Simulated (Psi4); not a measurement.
Geometry relaxation of SiHF2 (part 1 of 3)

The run: geometry relaxation of SiHF2, multiplicity 2. Method and program: HF/aug-cc-pVDZ, UHF (Psi4 1.11).

The geometry comes from this level: GFN2-xTB.

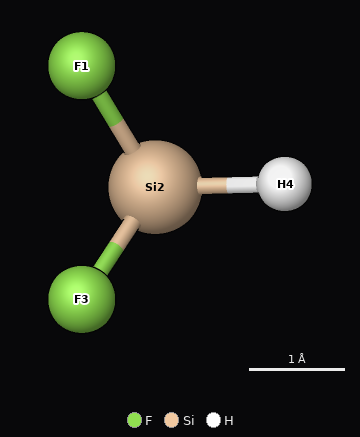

**Figure 1.** The input geometry (ball-and-stick view, seen on its broad side; atoms are numbered from 1 in the order of the input). Bond lengths as drawn: F–Si 1.61 Å and H–Si 1.44 Å.

Results in brief:

| quantity | value |
| --- | --- |
| outcome | converged |
| total energy | −488.492761 hartree |
| basis functions | 82 |
| ⟨S²⟩ | 0.754 |
| dipole moment | 1.94 D |
| hardware | 1 thread of AMD EPYC (Zen 3), 16 GiB of memory available, shared host |
| wall time | 7.8 s |
| peak memory | 0.29 GiB |

Input (job.dat):
```
memory 1600 mb

molecule {
  0 2
  F
  Si 1 1.605842
  F 2 1.605884 1 100.37097
  H 2 1.439423 1 108.6515 3 -113.88312
  units angstrom
}

set basis aug-cc-pVDZ
set reference uhf
set geom_maxiter 60

energy_value, wavefunction = optimize('scf', return_wfn=True)
```

Launched with:
```bash
psi4 -n 1 job.dat job.out
```

What the program printed:
```
Psi4 1.11 release

gradient() will perform analytic gradient computation.

   => Loading Basis Set <=

    Name: AUG-CC-PVDZ
    Role: ORBITAL
    Keyword: BASIS

         ---------------------------------------------------------
                                   SCF
                              UHF Reference
                        1 Threads,   1525 MiB Core
         ---------------------------------------------------------

  ==> Geometry <==

    Molecular point group: c1
    Full point group: C1

    Geometry (in Angstrom), charge = 0, multiplicity = 2:

       Center              X                  Y                   Z               Mass
    ------------   -----------------  -----------------  -----------------  -----------------
         F            0.018763442504     0.439737462012    -1.239290470038    18.998403162730
         SI           0.018763442504     0.439737462012     0.366551529962    27.976926534650
         F            0.018763442504    -1.139910902800     0.655644015168    18.998403162730
         H           -1.228282989316     0.991912892304     0.826894949592     1.007825032230

  Running in c1 symmetry.

  Rotational constants: A =      0.83100  B =      0.28473  C =      0.21977 [cm^-1]
  Rotational constants: A =  24912.68256  B =   8536.13623  C =   6588.44379 [MHz]
  Nuclear repulsion =  109.410137999178176

  Charge       = 0
  Multiplicity = 2
  Electrons    = 33
  Nalpha       = 17
  Nbeta        = 16

  ==> Algorithm <==

  SCF Algorithm Type is DF.
  DIIS enabled.
  MOM disabled.
  Fractional occupation disabled.
  Guess Type is SAD.
  Energy threshold   = 1.00e-08
  Density threshold  = 1.00e-08
  Integral threshold = 1.00e-12

  ==> Primary Basis <==

  Basis Set: AUG-CC-PVDZ
    Blend: AUG-CC-PVDZ
    Number of shells: 34
    Number of basis functions: 82
    Number of Cartesian functions: 88
    Spherical Harmonics?: true
    Max angular momentum: 2

   => Loading Basis Set <=

    Name: (AUG-CC-PVDZ AUX)
    Role: JKFIT
    Keyword: DF_BASIS_SCF

  ==> Integral Setup <==

  DFHelper Memory: AOs need 0.019 GiB; user supplied 1.118 GiB.
  SCF_SUBTYPE=INCORE selected. In-core MEM_DF algorithm will be used.
  Using in-core AOs.

  ==> MemDFJK: Density-Fitted J/K Matrices <==

    J tasked:                   Yes
    K tasked:                   Yes
    wK tasked:                   No
    Memory [MiB]:              1144
    Algorithm:                 Core
    Schwarz Cutoff:           1E-12
    Mask sparsity (%):       0.0000
    Fitting Condition:        1E-10

   => Auxiliary Basis Set <=

  Basis Set: (AUG-CC-PVDZ AUX)
    Blend: AUG-CC-PVDZ-JKFIT
    Number of shells: 108
    Number of basis functions: 332
    Number of Cartesian functions: 387
    Spherical Harmonics?: true
    Max angular momentum: 3

  Minimum eigenvalue in the overlap matrix is 8.2858154136E-04.
  Reciprocal condition number of the overlap matrix is 1.3772283471E-04.
    Using symmetric orthogonalization.

  ==> Pre-Iterations <==

  SCF Guess: Superposition of Atomic Densities via on-the-fly atomic UHF (no occupation information).

   -------------------------
    Irrep   Nso     Nmo
   -------------------------
     A         82      82
   -------------------------
    Total      82      82
   -------------------------

  ==> Iterations <==

                           Total Energy        Delta E     RMS |[F,P]|

   @DF-UHF iter SAD:  -487.62424908449987   -4.87624e+02   0.00000e+00
   @DF-UHF iter   1:  -488.41598096705945   -7.91732e-01   5.19145e-03 DIIS/ADIIS
   @DF-UHF iter   2:  -488.46532496896134   -4.93440e-02   3.40322e-03 DIIS/ADIIS
   @DF-UHF iter   3:  -488.48975128241466   -2.44263e-02   3.40761e-04 DIIS/ADIIS
   @DF-UHF iter   4:  -488.49071759661581   -9.66314e-04   6.87501e-05 DIIS
   @DF-UHF iter   5:  -488.49076976238791   -5.21658e-05   2.14590e-05 DIIS
   @DF-UHF iter   6:  -488.49077564136098   -5.87897e-06   7.11297e-06 DIIS
   @DF-UHF iter   7:  -488.49077636755248   -7.26192e-07   2.26926e-06 DIIS
   @DF-UHF iter   8:  -488.49077644471555   -7.71631e-08   4.57068e-07 DIIS
   @DF-UHF iter   9:  -488.49077644759672   -2.88117e-09   1.76854e-07 DIIS
   @DF-UHF iter  10:  -488.49077644803174   -4.35023e-10   7.26747e-08 DIIS
   @DF-UHF iter  11:  -488.49077644809597   -6.42331e-11   3.44407e-08 DIIS
   @DF-UHF iter  12:  -488.49077644810910   -1.31308e-11   1.20131e-08 DIIS
   @DF-UHF iter  13:  -488.49077644811206   -2.95586e-12   4.35086e-09 DIIS
  Energy and wave function converged.

  ==> Post-Iterations <==

   @Spin Contamination Metric:   3.971860411E-03
   @S^2 Expected:                7.500000000E-01
   @S^2 Observed:                7.539718604E-01
   @S   Expected:                5.000000000E-01
   @S   Observed:                5.000000000E-01

    Orbital Energies [Eh]
    ---------------------

    Alpha Occupied:

       1A    -68.899385     2A    -26.312126     3A    -26.312113
       4A     -6.236672     5A     -4.347077     6A     -4.340866
       7A     -4.339238     8A     -1.618392     9A     -1.595463
      10A     -0.812616    11A     -0.719407    12A     -0.704499
      13A     -0.699229    14A     -0.664696    15A     -0.640355
      16A     -0.595630    17A     -0.392443

    Alpha Virtual:

      18A      0.046107    19A      0.048126    20A      0.054648
      21A      0.063565    22A      0.124148    23A      0.145921
      24A      0.153042    25A      0.207229    26A      0.232607
      27A      0.244723    28A      0.245915    29A      0.276836
      30A      0.307337    31A      0.315155    32A      0.323027
      33A      0.339653    34A      0.342065    35A      0.362711
      36A      0.371329    37A      0.422095    38A      0.475821
      39A      0.505393    40A      0.533242    41A      0.572607
      42A      0.606373    43A      0.659055    44A      0.672224
      45A      0.713475    46A      0.742658    47A      0.749960
      48A      0.866243    49A      0.966833    50A      1.036680
      51A      1.223884    52A      1.345294    53A      1.383492
      54A      1.406005    55A      1.428524    56A      1.518269
      57A      1.556381    58A      1.568028    59A      1.582960
      60A      1.604252    61A      1.684994    62A      1.719054
      63A      1.767688    64A      1.817157    65A      1.879007
      66A      2.024839    67A      2.047780    68A      2.178996
      69A      2.251854    70A      2.357100    71A      2.985181
      72A      3.181093    73A      4.837490    74A      4.878380
      75A      4.879405    76A      4.904255    77A      4.983406
      78A      4.984405    79A      5.009210    80A      5.055264
      81A      5.088669    82A      5.112343

    Beta Occupied:

       1A    -68.893534     2A    -26.309083     3A    -26.309068
       4A     -6.227016     5A     -4.337105     6A     -4.336071
       7A     -4.327291     8A     -1.609845     9A     -1.586966
      10A     -0.791178    11A     -0.708389    12A     -0.698319
      13A     -0.676104    14A     -0.649542    15A     -0.637836
      16A     -0.560340

    Beta Virtual:

      17A      0.013268    18A      0.051243    19A      0.052788
      20A      0.057849    21A      0.078166    22A      0.139006
      23A      0.166955    24A      0.186846    25A      0.210057
      26A      0.242955    27A      0.260740    28A      0.260886
      29A      0.278060    30A      0.315670    31A      0.321974
      32A      0.326790    33A      0.343541    34A      0.350849
      35A      0.375208    36A      0.378809    37A      0.436663
      38A      0.487613    39A      0.524227    40A      0.550605
      41A      0.576001    42A      0.624605    43A      0.663611
      44A      0.696733    45A      0.743005    46A      0.756355
      47A      0.791726    48A      0.891749    49A      0.975043
      50A      1.049950    51A      1.239662    52A      1.350582
      53A      1.385563    54A      1.406091    55A      1.437014
      56A      1.523353    57A      1.558093    58A      1.573705
      59A      1.586212    60A      1.607973    61A      1.688535
      62A      1.727640    63A      1.777621    64A      1.819862
      65A      1.887293    66A      2.039895    67A      2.062101
      68A      2.181735    69A      2.254887    70A      2.367887
      71A      2.991761    72A      3.187515    73A      4.842942
      74A      4.882681    75A      4.883061    76A      4.907531
      77A      4.986890    78A      4.990852    79A      5.014156
      80A      5.058773    81A      5.092708    82A      5.115176

    Final Occupation by Irrep:
              A
    DOCC [    16 ]
    SOCC [     1 ]
    NA   [    17 ]
    NB   [    16 ]

  @DF-UHF Final Energy:  -488.49077644811206

   => Energetics <=

    Nuclear Repulsion Energy =            109.4101379991781755
    One-Electron Energy =                -897.9139335214279072
    Two-Electron Energy =                 300.0130190741376168
    Total Energy =                       -488.4907764481120580

  UHF NO Occupations:
  HONO-2 :   15  A 1.9997990
  HONO-1 :   16  A 1.9983540
  HONO-0 :   17  A 1.0000000
  LUNO+0 :   18  A 0.0016460
  LUNO+1 :   19  A 0.0002010
  LUNO+2 :   20  A 0.0000912
  LUNO+3 :   21  A 0.0000212

Computation Completed

Properties will be evaluated at   0.000000,   0.000000,   0.000000 [a0]

Properties computed using the SCF density matrix

 Multipole Moments:

 ------------------------------------------------------------------------------------
     Multipole            Electronic (a.u.)      Nuclear  (a.u.)        Total (a.u.)
 ------------------------------------------------------------------------------------

 L = 1.  Multiply by 2.5417464519 to convert [e a0] to [Debye]
 Dipole X            :          1.1595281           -1.1864699           -0.0269418
 Dipole Y            :         -0.9206890            1.5999865            0.6792975
 Dipole Z            :         -0.7676132            1.3337654            0.5661522
 Magnitude           :                                                    0.8847029

 ------------------------------------------------------------------------------------

	total time  =          2 seconds =       0.03 minutes

         ------------------------------------------------------------
                                   SCF GRAD
         ------------------------------------------------------------

  ==> Geometry <==

    Molecular point group: c1
    Full point group: C1

    Geometry (in Angstrom), charge = 0, multiplicity = 2:

       Center              X                  Y                   Z               Mass
    ------------   -----------------  -----------------  -----------------  -----------------
         F            0.018763442504     0.439737462012    -1.239290470038    18.998403162730
         SI           0.018763442504     0.439737462012     0.366551529962    27.976926534650
         F            0.018763442504    -1.139910902800     0.655644015168    18.998403162730
         H           -1.228282989316     0.991912892304     0.826894949592     1.007825032230

  Nuclear repulsion =  109.410137999178176

  ==> Basis Set <==

  Basis Set: AUG-CC-PVDZ
    Blend: AUG-CC-PVDZ
    Number of shells: 34
    Number of basis functions: 82
    Number of Cartesian functions: 88
    Spherical Harmonics?: true
    Max angular momentum: 2

  ==> DFJKGrad: Density-Fitted SCF Gradients <==

    Gradient:                    1
    J tasked:                  Yes
    K tasked:                  Yes
    wK tasked:                  No
    Integrals threads:           1
    Memory [MiB]:             1144
    Schwarz Cutoff:          1E-12
    Fitting Condition:       1E-10

   => Auxiliary Basis Set <=

  Basis Set: (AUG-CC-PVDZ AUX)
    Blend: AUG-CC-PVDZ-JKFIT
    Number of shells: 108
    Number of basis functions: 332
    Number of Cartesian functions: 387
    Spherical Harmonics?: true
    Max angular momentum: 3

  -Total Gradient:
     Atom            X                  Y                   Z
    ------   -----------------  -----------------  -----------------
       1       -0.001573674513    -0.007639113529     0.006756593044
       2       -0.011501534959     0.010876747017     0.009037707882
       3       -0.001574907551     0.005244211027    -0.008724893194
       4        0.014650117024    -0.008481844516    -0.007069407732

	total time  =          0 seconds =       0.00 minutes

    			-----------------------------------------

    			 OPTKING 3.0: for geometry optimizations

    			        with contributions from

    			-----------------------------------------

	                            ===> Fragment 1 <==

	 Z (Atomic Numbers)          Masses                          Geom
	       9.000000            18.998403          0.03545777  0.83098337 -2.34191958
	      14.000000            27.976927          0.03545777  0.83098337  0.69268200
	       9.000000            18.998403          0.03545777 -2.15411941  1.23898762
	       1.000000             1.007825         -2.32111845  1.87444371  1.56260499

	 - Coordinate -           - BOHR/RAD -       - ANG/DEG -
	 R(1,2)           =         3.034602           1.605842
	 R(2,3)           =         3.034681           1.605884
	 R(2,4)           =         2.720115           1.439423
	 B(1,2,3)         =         1.751804         100.370970
	 B(1,2,4)         =         1.896326         108.651500
	 B(3,2,4)         =         1.896282         108.648964
	 O(1,2,3,4)       =         1.118444          64.082136
	 O(3,2,1,4)       =        -1.118475         -64.083897
	 O(4,2,1,3)       =         1.047850          60.037401

	        --- Internal Coordinate Step in ANG or DEG, aJ/ANG or AJ/DEG ---
	-------------------------------------------------------------------------------
	           Coordinate      Previous         Force          Change          New
	           ----------      --------        ------          ------        ------
	               R(1,2)       1.60584        0.05567        0.00708       1.61293
	               R(2,3)       1.60588        0.05544        0.00706       1.61294
	               R(2,4)       1.43942        0.15000        0.04770       1.48712
	             B(1,2,3)     100.37097        0.00111        4.15952     104.53049
	             B(1,2,4)     108.65150       -0.00026       -0.32344     108.32806
	             B(3,2,4)     108.64896       -0.00026       -0.32228     108.32668
	           O(1,2,3,4)      64.08214       -0.00053       -3.05550      61.02664
	           O(3,2,1,4)     -64.08390        0.00053        3.05644     -61.02746
	           O(4,2,1,3)      60.03740        0.00006       -0.95433      59.08307
	-------------------------------------------------------------------------------

	                                 ==> Convergence Check <==

	Measures of convergence in internal coordinates in au.

	Criteria marked as inactive (o), active & met (*), and active & unmet ( ).

	----------------------------------------------------------------------------------------------~
	   Step    Total Energy     Delta E     Max Force     RMS Force      Max Disp      RMS Disp   ~
	----------------------------------------------------------------------------------------------~
	  Convergence Criteria     1.00e-06 *    3.00e-04 *             o    1.20e-03 *             o~
	----------------------------------------------------------------------------------------------~
	     1    -488.49077645   -4.88e+02      1.82e-02      9.17e-03 o    9.01e-02      4.69e-02 o  ~
	----------------------------------------------------------------------------------------------

Next Geometry in Ang
	Fragment 1 (Ang)

	    F   0.0231714001   0.4728152279  -1.2665251468
	   Si   0.0271848472   0.4142664059   0.3453331790
	    F   0.0231736427  -1.1607363128   0.6930803045
	    H  -1.2455225518   1.0051315925   0.8379116880

    Structure for next step:
    Molecular point group: c1
    Full point group: C1

    Geometry (in Angstrom), charge = 0, multiplicity = 2:

    F
    SI            1    1.612926
    F             2    1.612941      1  104.530492
    H             2    1.487125      1  108.328056      3 -115.343293
```
